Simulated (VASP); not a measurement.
# Ga₄As₃P: zone-centre modes as displacements

Ga₄As₃P (space group P4̄3m, No. 215); a = 5.555 Å. Drawn are three of the zone-centre modes. The arrows give direction and relative size of each atom's displacement. Modes computed with LDA in VASP (4 × 4 × 4 k-points), at the computed lattice constants.

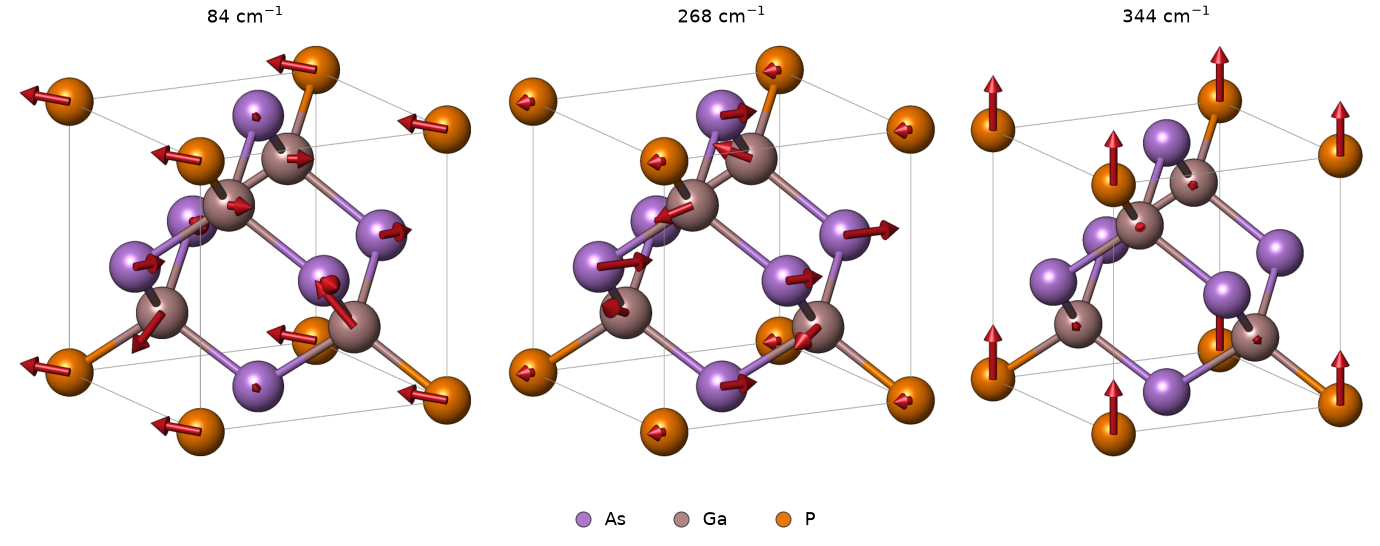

- The mode at 84 cm⁻¹ is threefold, so the motion can also point elsewhere; in it Ga has 66 % of the kinetic energy.
- The mode at 268 cm⁻¹ is threefold, so the motion can also point elsewhere; in it As has 51 % of the kinetic energy.
- The mode at 344 cm⁻¹ is threefold, so the motion can also point elsewhere; in it only Ga and P atoms move.

This is a hypothetical crystal: its structure was drawn up for calculations, not measured.

Measured cost: 72 s on 16 MPI ranks of Intel Xeon Platinum 8488C (Sapphire Rapids), shared host (VASP, finite displacements, LDA, Ga4As3P, 8 atoms, k-mesh 4×4×4, cutoff 500 eV).
